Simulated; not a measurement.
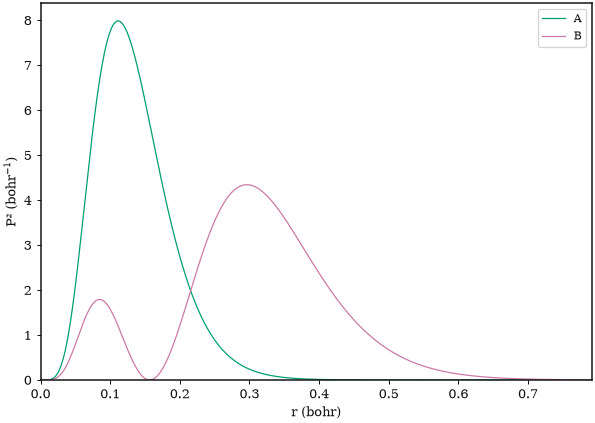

The neptunium ion Np⁵²⁺ in the configuration [Kr] 4d5 (high spin). The calculation used the in-house radial solver at this level: scalar-relativistic Kohn-Sham, PBE, spin-polarised, spherical densities, finite nucleus.

The plot shows the radial probability densities P² of 3d up and 4d up.

Q: Which curve belongs to which orbital?

Answer: A is 3d up; B is 4d up. 3d up: outer maximum at 0.112 bohr, ⟨r⟩ = 0.134 bohr, 0 nodes, eigenvalue −6323 eV; 4d up: outer maximum at 0.296 bohr, ⟨r⟩ = 0.305 bohr, 1 node, eigenvalue −3046 eV.

Timing: the run behind this took 0.19 s on one thread (processor not recorded).
